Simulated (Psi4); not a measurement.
# RbNa (SMILES [Na][Rb]): MP2/def2-TZVPPD (density fitting, core potential, density fitting for correlation, sweep point 5)

Aim: the vertical electron affinity of RbNa at MP2/def2-TZVPPD (density fitting, core potential, density fitting for correlation, sweep point 5), from 2 runs. 

The results are computed with Psi4 1.11.

## 1. The structure to begin with

RbNa has 2 atoms, charge 0, and is taken as a singlet. As SMILES, `[Na][Rb]`. The shape is that of a PBE0-D4/def2-TZVP optimisation.

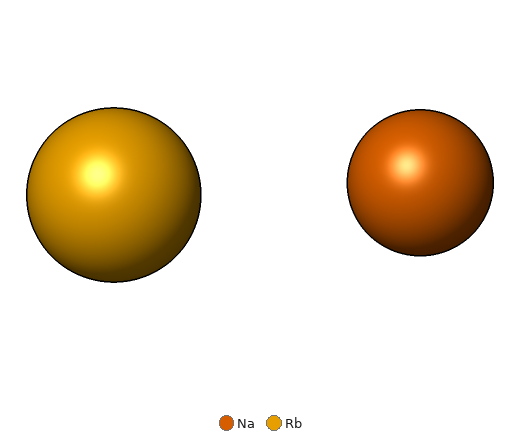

The structure, seen from a chosen angle (sodium orange, rubidium amber).

## 2. The energy at MP2/def2-TZVPPD (density fitting, core potential, density fitting for correlation, sweep point 5)

job.inp

```
memory 1.6 GB

molecule molecule1 {
  Na     0.00000000     0.00000000    -0.39877001
  Rb     0.00000000     0.00000000     6.59344342
  units au
  symmetry c1
}

set puream true
set scf_type df
set num_frozen_docc 1

energy('mp2/def2-TZVPPD')
```

Command:

```
psi4 -i job.inp -o job.out -n 1
```

job.out:

```text
[...]
    !!!  WARNING: ECP capability is in beta. Please check occupations closely.  !!!
[...]
  Running in c1 symmetry.
[...]
  Nuclear repulsion =   14.158606711751933
[...]
  Multiplicity = 1
[...]
  Nalpha       = 10
  Nbeta        = 10
[...]
    Number of basis functions: 75
[...]
   @DF-RHF iter   1:  -185.58943075127411   -5.99582e-01   2.47708e-03 DIIS/ADIIS
[...]
   @DF-RHF iter  10:  -185.65103212265336   -2.25668e-11   6.17169e-09 DIIS
[...]
    Orbital Energies [Eh]
    ---------------------
    Doubly Occupied:
       1A    -40.447210     2A     -2.768205     3A     -1.578819
       4A     -1.488959     5A     -1.488570     6A     -1.488570
       7A     -0.811018     8A     -0.811018     9A     -0.810276
      10A     -0.142340
[...]
  @DF-RHF Final Energy:  -185.65103212265336
   => Energetics <=
    Nuclear Repulsion Energy =             14.1586067117519327
    One-Electron Energy =                -295.9493032122410341
    Two-Electron Energy =                  96.1396643778357571
    Total Energy =                       -185.6510321226533620
[...]
 Multipole Moments:
 ------------------------------------------------------------------------------------
     Multipole            Electronic (a.u.)      Nuclear  (a.u.)        Total (a.u.)
 ------------------------------------------------------------------------------------
 L = 1.  Multiply by 2.5417464519 to convert [e a0] to [Debye]
 Dipole X            :          0.0000000            0.0000000            0.0000000
 Dipole Y            :          0.0000000            0.0000000            0.0000000
 Dipole Z            :         48.8600757          -47.1187869            1.7412889
 Magnitude           :                                                    1.7412889
[...]
```

It took 2.7 s on 1 thread of Intel Xeon at 2.70GHz, shared host; peak memory 0.21 GiB.

## 3. The doublet anion at the same level

narb.dat

```
memory 1600 mb

molecule molecule1 {
  -1 2
  Na     0.00000000     0.00000000    -0.39877001
  Rb     0.00000000     0.00000000     6.59344342
  units au
  symmetry c1
}

set reference uhf
set puream true
set scf_type df
set num_frozen_docc 1
set maxiter 100

e_tot = energy('mp2/def2-TZVPPD')
print_variables()
```

Command:

```
psi4 -i narb.dat -o narb.out -n 1
```

narb.out:

```text
[...]
    !!!  WARNING: ECP capability is in beta. Please check occupations closely.  !!!
[...]
  Running in c1 symmetry.
[...]
  Nuclear repulsion =   14.158606711751933
[...]
  Multiplicity = 2
[...]
  Nalpha       = 11
  Nbeta        = 10
[...]
    Number of basis functions: 75
[...]
   @DF-UHF iter   1:  -185.59449083246352   -6.04642e-01   2.60721e-03 ADIIS/DIIS
[...]
   @DF-UHF iter  19:  -185.66347434233415   -1.13687e-11   3.98840e-09 DIIS
[...]
   @S^2 Observed:                1.095168210E+00
[...]
    Orbital Energies [Eh]
    ---------------------
    Alpha Occupied:
       1A    -40.340157     2A     -2.661629     3A     -1.464464
       4A     -1.382102     5A     -1.382102     6A     -1.381976
       7A     -0.697280     8A     -0.697280     9A     -0.695269
      10A     -0.048954    11A     -0.022717
    Alpha Virtual:
      12A      0.089077    13A      0.089077    14A      0.096904
      15A      0.103319    16A      0.105119    17A      0.105119
      18A      0.110864    19A      0.110864    20A      0.128939
      21A      0.128939    22A      0.134295    23A      0.159567
      24A      0.169482    25A      0.169482    26A      0.201299
[...]
  @DF-UHF Final Energy:  -185.66347434233415
   => Energetics <=
    Nuclear Repulsion Energy =             14.1586067117519327
    One-Electron Energy =                -298.1050331858233449
    Two-Electron Energy =                  98.2829521317372610
    Total Energy =                       -185.6634743423341547
  UHF NO Occupations:
  HONO-2 :    9  A 1.9999703
  HONO-1 :   10  A 1.8092947
[...]
 Multipole Moments:
 ------------------------------------------------------------------------------------
     Multipole            Electronic (a.u.)      Nuclear  (a.u.)        Total (a.u.)
 ------------------------------------------------------------------------------------
 L = 1.  Multiply by 2.5417464519 to convert [e a0] to [Debye]
 Dipole X            :          0.0000042            0.0000000            0.0000042
 Dipole Y            :          0.0000005            0.0000000            0.0000005
 Dipole Z            :         48.3448078          -47.1187869            1.2260210
 Magnitude           :                                                    1.2260210
[...]
```

Wall time 3.6 s (1 thread of Intel Xeon at 2.70GHz, shared host); peak memory 0.21 GiB.

## 4. Summary of results

At MP2/def2-TZVPPD (density fitting, core potential, density fitting for correlation, sweep point 5), 1 core orbital frozen:

| quantity | value |
| --- | --- |
| singlet RbNa: total energy | -185.92828 Eh |
| singlet RbNa: HOMO energy (Hartree–Fock orbitals) | -3.87 eV |
| singlet RbNa: LUMO energy (Hartree–Fock orbitals) | -0.04 eV |
| singlet RbNa: HOMO–LUMO gap (Hartree–Fock orbitals) | 3.84 eV |
| singlet RbNa: correlation energy (1 core orbital frozen) | -277.2 mEh |
| doublet anion: total energy | -185.93746 Eh |
| doublet anion: HOMO energy (Hartree–Fock orbitals) (highest over α and β) | -0.62 eV |
| doublet anion: LUMO energy (Hartree–Fock orbitals) (lowest over α and β) | 2.42 eV |
| doublet anion: correlation energy (1 core orbital frozen) | -274.0 mEh |
| doublet anion: ⟨S²⟩ of the reference determinant | 1.095 |
| vertical electron affinity (to the doublet anion) | 0.250 eV |

In words: At fixed nuclei the extra electron is bound by 0.25 eV (24.1 kJ/mol). ⟨S²⟩ (doublet anion) is 1.10 where a pure doublet has 0.75: the reference is spin-contaminated.
